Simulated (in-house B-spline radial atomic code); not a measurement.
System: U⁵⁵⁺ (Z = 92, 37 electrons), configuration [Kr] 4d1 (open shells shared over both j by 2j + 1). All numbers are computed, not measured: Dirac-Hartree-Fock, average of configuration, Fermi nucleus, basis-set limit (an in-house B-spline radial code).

Wanted: the number of electrons inside radius r (solid) and the radial density 4πr²ρ (dashed).

The count levels off at 37 electrons. Half of them lie within 0.127 bohr, 90 % within 0.328 bohr and 99 % within 0.485 bohr. The radial density has minima at 0.018 and 0.075 bohr, where the count stands at 2.1 and 10.8; these part the shells that the density resolves.

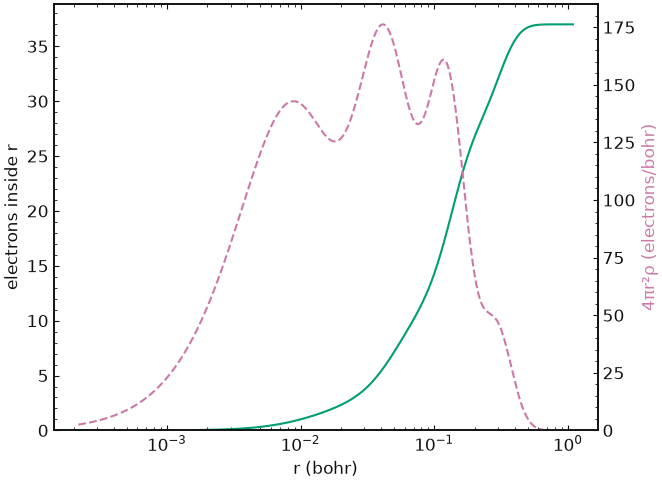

Run time: a run of the calculation behind this took 0.87 s (wall time) on one thread (processor not recorded).
